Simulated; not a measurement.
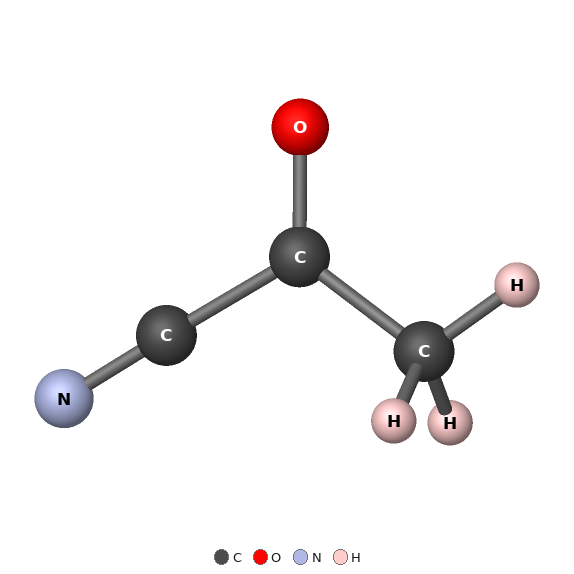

Sticks follow a distance rule. Harmonic vibrations computed with RKS PBE0-D4/def2-TZVP at a stationary point of the same level.

Q: How many imaginary frequencies does it have?

A: A minimum: no imaginary frequency, and the lowest mode lies at 131 cm⁻¹.

Q: List the wavenumbers.

A: 18 modes: 131, 181, 257, 437, 598, 612, 732, 987, 1041, 1208, 1386, 1448, 1454, 1828, 2359, 3056, 3125, 3181 cm⁻¹.

Timing: the PBE0-D4/def2-TZVP vibrational analysis behind this needed 73 s of wall time on one NVIDIA H100 GPU, with 2 threads of AMD EPYC 7R13. Shared host and GPU; development build.
